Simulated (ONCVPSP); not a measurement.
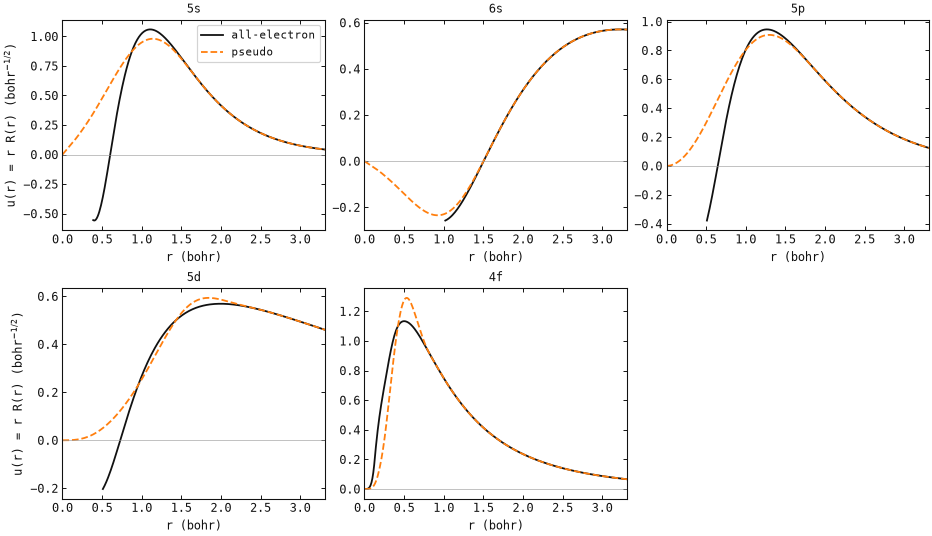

All-electron valence functions (solid) with their pseudo partners (dashed). The innermost oscillations of some all-electron curves aren't drawn. Reference configuration 4f11.5 5s2 5p6 5d0.5 6s2.

- Matching radii: 5s at 1.80 bohr; 6s at 1.80 bohr; 5p at 2.05 bohr; 5d at 2.55 bohr; 4f at 0.85 bohr. The curves merge smoothly, so the plot gives these only roughly.
- Nodes of the pseudo-waves: 5s has no node; 6s has a node at about 1.5 bohr; 5p has no node; 5d has no node; 4f has no node. A node in 6s is expected, since a lower shell of the same l is also in the valence and the two must stay orthogonal. The potential isn't sound: its ghost test gives GHOST(-) flagged for s at -809.6 eV, p at -139.2 eV, d at -67.8 eV; GHOST(+) flagged for s at 137.0 eV.

**Er: pseudopotential generation**

System: erbium (Er, Z = 68), core [Kr] 4d10, reference valence 4f11.5 5s2 5p6 5d0.5 6s2, valence charge 22.
Method: ONCV potential, BLYP, scalar-relativistic, made with ONCVPSP 4.0.1.

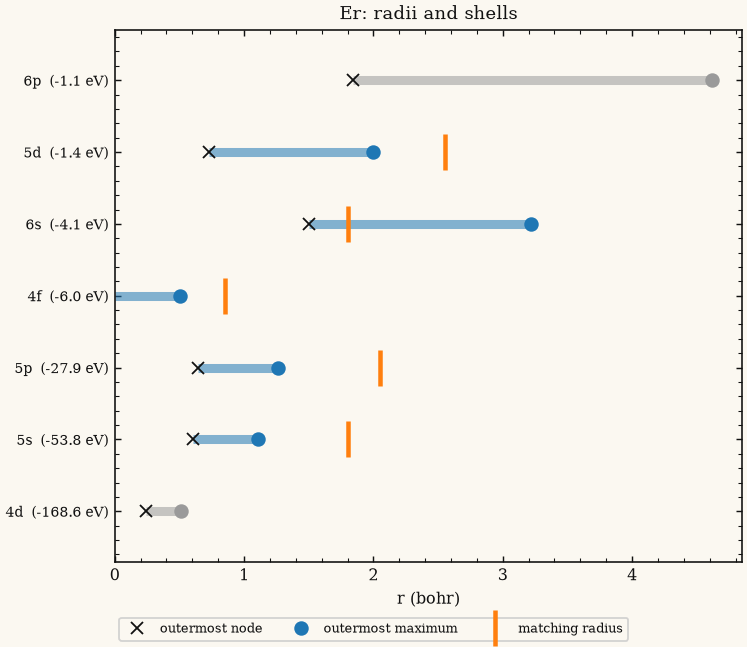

Outer shells of the all-electron reference atom: each bar runs from the outermost node (or the nucleus) to the outermost maximum of u(r); the tick is the radius chosen for the pseudo-wave. Shells without a tick have no pseudo-wave of their own. Levels, nodes and maxima are from ld1.x, scalar-relativistic.

- Radii against the shells: 5s: 1.80 bohr, outside the maximum; 5p: 2.05 bohr, outside the maximum; 4f: 0.85 bohr, outside the maximum; 6s: 1.80 bohr, between node and maximum; 5d: 2.55 bohr, outside the maximum.

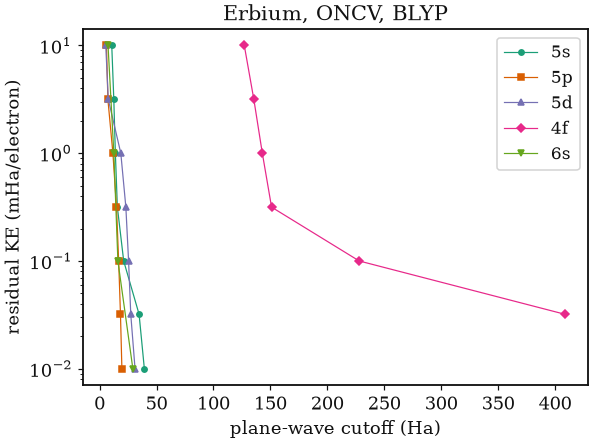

Residual kinetic energy of the pseudo-waves (the first of each channel, and further valence shells) beyond the plane-wave cutoff, as the generator prints it.

- Cutoffs for the occupied states: 143 Ha for 1 mHa and 228 Ha for 0.1 mHa per electron. The first is set by 4f.
- Hardest wave at 1 mHa per electron: 4f, with rc = 0.85 bohr and qcut = 17.6 1/bohr. The optimisation minimises, but can't always remove, the kinetic energy above qcut²/2 = 154.9 Ha, and a larger rc would as a rule soften the wave at some cost in transferability.
- Cutoffs for 1 mHa per electron: 4f: 143 Ha; 5d: 19 Ha; 5s: 14 Ha; 6s: 13 Ha; 5p: 12 Ha.

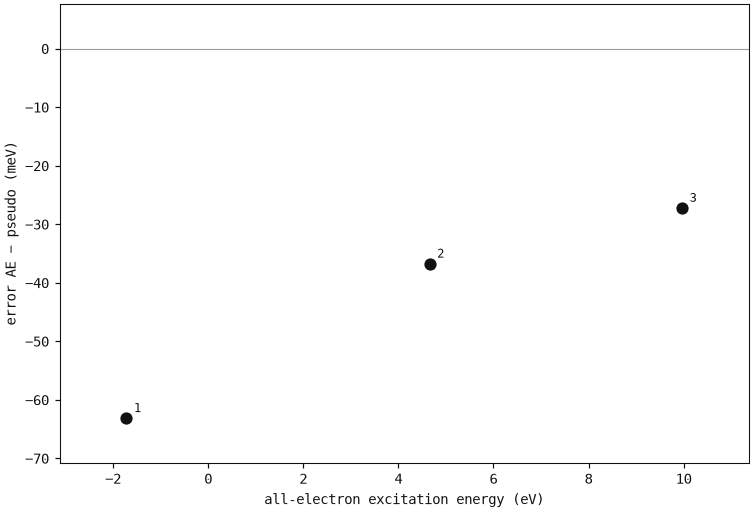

Errors, all-electron minus pseudo, of the energies of valence configurations relative to the unpolarised reference 4f11.5 5s2 5p6 5d0.5 6s2. Points: 1 = 4f12 5s2 5p6 5d0 6s2; 2 = 4f12 5s2 5p6 5d0 6s1; 3 = 4f11 5s2 5p6 5d1 6s1. Not all tests gave a result: 1 of 4 tests not solved.

- Worst configuration: 4f12 5s2 5p6 5d0 6s2 (neutral): the error is -63 meV on an all-electron energy of -1.72 eV relative to the reference, or 3.7 %.
- Errors in meV: 4f12 5s2 5p6 5d0 6s2: -63; 4f12 5s2 5p6 5d0 6s1: -37; 4f11 5s2 5p6 5d1 6s1: -27.
- Configurations within 10 meV and within 50 meV: 0 and 2 of 3.

These pictures come from the run below.

### Input file
```
# ATOM AND REFERENCE CONFIGURATION
# atsym  z   nc   nv     iexc    psfile
  Er 68.00    9    5  -106131      upf
#
#   n    l    f
    1    0    2.00
    2    0    2.00
    2    1    6.00
    3    0    2.00
    3    1    6.00
    3    2   10.00
    4    0    2.00
    4    1    6.00
    4    2   10.00
    4    3   11.50
    5    0    2.00
    5    1    6.00
    5    2    0.50
    6    0    2.00
#
# PSEUDOPOTENTIAL AND OPTIMIZATION
# lmax
    3
#
#   l,   rc,      ep,       ncon, nbas, qcut
    0    1.80    0.00    4    7    5.70
    1    2.05    0.00    4    9    6.80
    2    2.55    0.00    4    7    3.30
    3    0.85    0.00    3    7   17.60
#
# LOCAL POTENTIAL
# lloc, lpopt,  rc(5),   dvloc0
    4    5    0.60    4.00
#
# VANDERBILT-KLEINMAN-BYLANDER PROJECTORs
# l, nproj, debl
    0    2    0.70
    1    3    3.50
    2    1    3.90
    3    2    3.80
#
# MODEL CORE CHARGE
# icmod, fcfact, rcfact
    0    0.00    0.00
#
# LOG DERIVATIVE ANALYSIS
# epsh1, epsh2, depsh
   -3.00    5.00    0.02
#
# OUTPUT GRID
# rlmax, drl
    6.00    0.01
#
# TEST CONFIGURATIONS
# ncnf
    4
# nvcnf
#   n    l    f
    5
    4    3   12.00
    5    0    2.00
    5    1    6.00
    5    2    0.00
    6    0    2.00
#
    5
    4    3   12.00
    5    0    2.00
    5    1    6.00
    5    2    0.00
    6    0    1.00
#
    5
    4    3   12.00
    5    0    2.00
    5    1    6.00
    5    2    0.00
    6    0    0.00
#
    5
    4    3   11.00
    5    0    2.00
    5    1    6.00
    5    2    1.00
    6    0    1.00
#
```

Launched with:
```bash
oncvpsp.x < Er.dat > Er.out
```

### The program's output (extracts)
```
ONCVPSP  (Optimized Norm-Conservinng Vanderbilt PSeudopotential)
scalar-relativistic version 4.0.1

#   n    l    f        energy (Ha)
    1    0    2.00    -2.1089204E+03
    2    0    2.00    -3.5439248E+02
    2    1    6.00    -3.1344735E+02
    3    0    2.00    -7.9502969E+01
    3    1    6.00    -6.7051416E+01
    3    2   10.00    -5.1470844E+01
    4    0    2.00    -1.5777091E+01
    4    1    6.00    -1.1680511E+01
    4    2   10.00    -6.1959908E+00
    4    3   11.50    -2.2057019E-01
    5    0    2.00    -1.9758826E+00
    5    1    6.00    -1.0256324E+00
    5    2    0.50    -5.1465246E-02
    6    0    2.00    -1.4883793E-01

Reference configufation results
  iterations    44
  all-electron total energy (Ha)   -1.30871718D+04

Begin loop to  construct optimized pseudo wave functions
and semi-local pseudopoentials for all angular momenta

Calculating optimized projector #   1

 for l=   0

    Fraction of norm inside rc  0.902781
    Optimizing pswf for qcut=   5.70 a_B^-1,  ecut=  16.24 Ha
    Residual kinetic energy error=  1.71D-04 Ha

    Energy error per electron        Cutoff
         Ha          eV             Ha
         0.01000     0.27211       10.69
         0.00100     0.02721       13.85
         0.00010     0.00272       21.17
         0.00001     0.00027       39.31

Calculating optimized projector #   2

 for l=   0

    Fraction of norm inside rc  0.040754
    Optimizing pswf for qcut=   5.70 a_B^-1,  ecut=  16.24 Ha
    Residual kinetic energy error=  7.41D-05 Ha

    Energy error per electron        Cutoff
         Ha          eV             Ha
         0.01000     0.27211        7.42
         0.00100     0.02721       12.51
         0.00010     0.00272       16.07
         0.00001     0.00027       29.21

   Wellstate for l =  1  n =  7
     eigenvalue =   2.4744
     asymptotic potential =   2.9744
     half-point radius =  3.2725

   Wellstate for l =  1  n =  9
     eigenvalue =   5.9744
     asymptotic potential =   6.4744
     half-point radius =  3.7361

Calculating optimized projector #   1

 for l=   1

    Fraction of norm inside rc  0.862217
    Optimizing pswf for qcut=   6.80 a_B^-1,  ecut=  23.14 Ha
    Residual kinetic energy error=  3.83D-07 Ha

    Energy error per electron        Cutoff
         Ha          eV             Ha
         0.01000     0.27211        6.07
         0.00100     0.02721       11.69
         0.00010     0.00272       16.74
         0.00001     0.00027       19.59

Calculating optimized projector #   2

 for l=   1

    Fraction of norm inside rc  0.184466
    Optimizing pswf for qcut=   6.80 a_B^-1,  ecut=  23.14 Ha
    Residual kinetic energy error=  2.09D-05 Ha

    Energy error per electron        Cutoff
         Ha          eV             Ha
         0.01000     0.27211        7.48
         0.00100     0.02721       15.92
         0.00010     0.00272       20.70
         0.00001     0.00027       29.70

Calculating optimized projector #   3

 for l=   1

    Fraction of norm inside rc  0.095137
    Optimizing pswf for qcut=   6.80 a_B^-1,  ecut=  23.14 Ha
    Residual kinetic energy error=  1.58D-04 Ha

    Energy error per electron        Cutoff
         Ha          eV             Ha
         0.01000     0.27211       13.80
         0.00100     0.02721       18.70
         0.00010     0.00272       24.46
         0.00001     0.00027       61.62

Calculating optimized projector #   1

 for l=   2

    Fraction of norm inside rc  0.438408
    Optimizing pswf for qcut=   3.31 a_B^-1,  ecut=   5.47 Ha
    Residual kinetic energy error=  9.25D-03 Ha

    Energy error per electron        Cutoff
         Ha          eV             Ha
         0.01000     0.27211        5.41
         0.00100     0.02721       18.63
         0.00010     0.00272       25.45
         0.00001     0.00027       31.13

   Wellstate for l =  3  n =  6
     eigenvalue =   3.5794
     asymptotic potential =   4.0794
     half-point radius =  2.6898

Calculating optimized projector #   1

 for l=   3

    Fraction of norm inside rc  0.656736
    Optimizing pswf for qcut=  17.62 a_B^-1,  ecut= 155.26 Ha
    Residual kinetic energy error=  1.88D-04 Ha

    Energy error per electron        Cutoff
         Ha          eV             Ha
         0.01000     0.27211      127.07
         0.00100     0.02721      142.91
         0.00010     0.00272      227.98

Calculating optimized projector #   2

 for l=   3

    Fraction of norm inside rc  0.045663
    Optimizing pswf for qcut=  17.62 a_B^-1,  ecut= 155.26 Ha
    Residual kinetic energy error=  1.03D-04 Ha

    Energy error per electron        Cutoff
         Ha          eV             Ha
         0.01000     0.27211      118.23
         0.00100     0.02721      138.67
         0.00010     0.00272      156.11
         0.00001     0.00027      287.22

Construct Vanderbilt / Kleinmman-Bylander projectors

B matrix Hermiticity error, ll=   0
   1   2    1.6758E-04

  Orthonormal projector coefficients  2.8700E+01  1.7141E+00

B matrix Hermiticity error, ll=   1
   1   2   -4.3131E-04
   1   3   -5.6878E-04
   2   3   -3.0145E-04

  Orthonormal projector coefficients  2.6443E+01  3.1593E+00  4.1497E-01

B matrix Hermiticity error, ll=   3
   1   2   -9.1780E-04

  Orthonormal projector coefficients -1.8076E+01 -7.5512E+00

Pseudoatom total energy -190.070140

Diagnostic tests using Vanderbilt-Kleinman-Bylander pseudopotentials
  1 or more projectors used as specified by nproj input data

   l    rcore       rmatch      e in        delta e   norm test  slope test

   0   1.8083025   1.8632065  -1.9758826  -0.0000003   1.0001484   1.0001476
   0   1.8083025   1.8632065  -0.1488379   0.0000026   1.0000397   1.0000346

   1   2.0503532   2.1126064  -1.0256324  -0.0000010   1.0001084   1.0001147
   1   2.0503532   2.1126064   2.4743676   0.0000511   1.0002459   1.0002459
   1   2.0503532   2.1126064   5.9743676   0.0000171   1.0004690   1.0004690

   2   2.5583147   2.6359907  -0.0514652   0.0000004   1.0000014   1.0000003

   3   0.8509921   0.8768300  -0.2205702  -0.0002259   1.0002979   0.9999308
   3   0.8509921   0.8768300   3.5794298  -0.0000027   1.0009070   1.0009070

 Testing for bound ghosts
   n   l    E NL Schr. Eq   E Basis Diag.   E Cutoff

       0                      -29.751266     58.04  WARNING - GHOST(-)
   1   0       -1.975883       -1.975842     58.04
   2   0       -0.148835       -0.075436     58.04

       1                       -5.115845    119.18  WARNING - GHOST(-)
   2   1       -1.025633       -1.025620    119.18

       2                       -2.491633     28.01  WARNING - GHOST(-)
   3   2       -0.051465       -0.045476     28.01

   4   3       -0.220796       -0.199943    408.54

 Testing for highly-localized positive-energy ghosts
       l    <radius>/rc     E Basis Diag.   E Cutoff

       0        0.635026        5.034238     58.04  WARNING - GHOST(+)

Test configuration 0

   n   l     f        eae           eps        diff
   1   0  2.0000-2108.92039921
   2   0  2.0000 -354.39247611
   2   1  6.0000 -313.44735120
   3   0  2.0000  -79.50296940
   3   1  6.0000  -67.05141610
   3   2 10.0000  -51.47084395
   4   0  2.0000  -15.77709082
   4   1  6.0000  -11.68051076
   4   2 10.0000   -6.19599079
   4   3 11.5000   -0.22057019   -0.22079612   -2.26D-04
   5   0  2.0000   -1.97588260   -1.97588287   -2.68D-07
   5   1  6.0000   -1.02563244   -1.02563340   -9.57D-07
   5   2  0.5000   -0.05146525   -0.05146488    3.65D-07
   6   0  2.0000   -0.14883793   -0.14883537    2.56D-06

    Total energies and differences
      AE_ref= -1.30871718D+04  AE_tst= -1.30871718D+04  dif=  0.00D+00
      PS_ref= -1.90070140D+02  PS_tst= -1.90070140D+02  dif=  4.26D-13
      PSP excitation error= -4.26D-13

Test configuration 1

   n   l     f        eae           eps        diff
   1   0  2.0000-2108.80159200
   2   0  2.0000 -354.26527213
   2   1  6.0000 -313.32130654
   3   0  2.0000  -79.36347510
   3   1  6.0000  -66.91214118
   3   2 10.0000  -51.33277704
   4   0  2.0000  -15.64165938
   4   1  6.0000  -11.54726409
   4   2 10.0000   -6.06625667
   4   3 12.0000   -0.10707733   -0.10639713    6.80D-04
   5   0  2.0000   -1.89766533   -1.89576689    1.90D-03
   5   1  6.0000   -0.96123897   -0.96103914    2.00D-04
   6   0  2.0000   -0.13661519   -0.13660060    1.46D-05

    Total energies and differences
      AE_ref= -1.30871718D+04  AE_tst= -1.30872350D+04  dif= -6.32D-02
      PS_ref= -1.90070140D+02  PS_tst= -1.90131050D+02  dif= -6.09D-02
      PSP excitation error= -2.32D-03

Test configuration 2

   n   l     f        eae           eps        diff
   1   0  2.0000-2109.04627742
   2   0  2.0000 -354.50896851
   2   1  6.0000 -313.56514358
   3   0  2.0000  -79.60580999
   3   1  6.0000  -67.15450350
   3   2 10.0000  -51.57526764
   4   0  2.0000  -15.88456064
   4   1  6.0000  -11.79038089
   4   2 10.0000   -6.30967124
   4   3 12.0000   -0.35097727   -0.35027424    7.03D-04
   5   0  2.0000   -2.14412546   -2.14194747    2.18D-03
   5   1  6.0000   -1.20693177   -1.20655904    3.73D-04
   6   0  1.0000   -0.33505477   -0.33495896    9.58D-05

    Total energies and differences
      AE_ref= -1.30871718D+04  AE_tst= -1.30870007D+04  dif=  1.71D-01
      PS_ref= -1.90070140D+02  PS_tst= -1.89897697D+02  dif=  1.72D-01
      PSP excitation error= -1.35D-03

Test configuration 3

sratom: WARNING failed to converge
run_config: WARNING  for AE atom,
 WARNING no output for configuration 4
run_config: WARNING self-consistency failed to converge

Test configuration 4

   n   l     f        eae           eps        diff
   1   0  2.0000-2109.29085742
   2   0  2.0000 -354.77116851
   2   1  6.0000 -313.82471809
   3   0  2.0000  -79.89603230
   3   1  6.0000  -67.44421328
   3   2 10.0000  -51.86217815
   4   0  2.0000  -16.16394270
   4   1  6.0000  -12.06460302
   4   2 10.0000   -6.57568799
   4   3 11.0000   -0.58242739   -0.58767299   -5.25D-03
   5   0  2.0000   -2.29369835   -2.29874459   -5.05D-03
   5   1  6.0000   -1.32804748   -1.33035409   -2.31D-03
   5   2  1.0000   -0.29620466   -0.29453763    1.67D-03
   6   0  1.0000   -0.36085552   -0.36145655   -6.01D-04

    Total energies and differences
      AE_ref= -1.30871718D+04  AE_tst= -1.30868056D+04  dif=  3.66D-01
      PS_ref= -1.90070140D+02  PS_tst= -1.89702927D+02  dif=  3.67D-01
      PSP excitation error= -1.00D-03
```

### Summary

- outcome: generated, with a ghost state
- cutoffs needed: 143 Ha and 228 Ha (the cutoffs at which the residual kinetic energy of the hardest occupied pseudo-wave falls to 1 and 0.1 mHa per electron)
- ghost test: GHOST(-) flagged for s at -809.6 eV, p at -139.2 eV, d at -67.8 eV; GHOST(+) flagged for s at 137.0 eV
- configuration tests: 1 of 4 tests not solved
- largest excitation error among the tests solved: -63 meV (all-electron minus pseudo) for 4f12 5s2 5p6 5d0 6s2
- range over which the phases arctan(r R′/R) at the test radius agree within 0.05 rad (a looser test near the poles than one of phase shifts): s: up to about 4.4 Ha; p: over the whole range computed; f: over the whole range computed; d: not judged, the stored energies step over a narrow level
- hardware: 1 CPU thread, shared host
- wall time: 10 s

### Remarks

The potential has a bound ghost state, so it can't be used as it stands.
